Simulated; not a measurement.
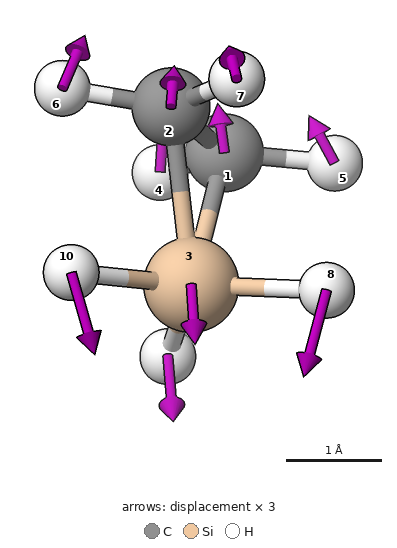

A relaxation of C2H7Si (charge +1). The starting structure is drawn; purple arrows show the displacements, 3 times their true length. The two geometries are superimposed by the best rigid fit.

A ball-and-stick model, seen from a free direction.

It is one of the separated reactants of a reaction.

Theory: RKS PBE-D4/def2-SVP. Settings: force threshold 0.03 eV/Å; at most 250 steps.

### Which element moves most?

Hydrogen: up to 0.33 Å, against 0.23 Å for silicon.

### What happened in the run?

The largest move after the best rigid fit is that of an H atom, 0.33 Å. Largest moves by element: H 0.33 Å, Si 0.23 Å, C 0.18 Å. Among the contacts that change: C–Si 1.886 → 2.250 Å, C–C 1.467 → 1.376 Å, H–Si 1.581 → 1.493 Å, H–Si 1.567 → 1.486 Å. Bond angles that change, for instance: C–Si–C 45.8° → 35.6°, C–Si–H 79.4° → 86.1°, C–Si–H 79.5° → 86.1°. The energy falls by 39.9 kcal/mol in 6 geometry steps. The largest force component goes from 4.8 to 0.026 eV/Å. The run took 4.7 s on 2 threads of Intel Xeon 6975P-C, on a shared host.
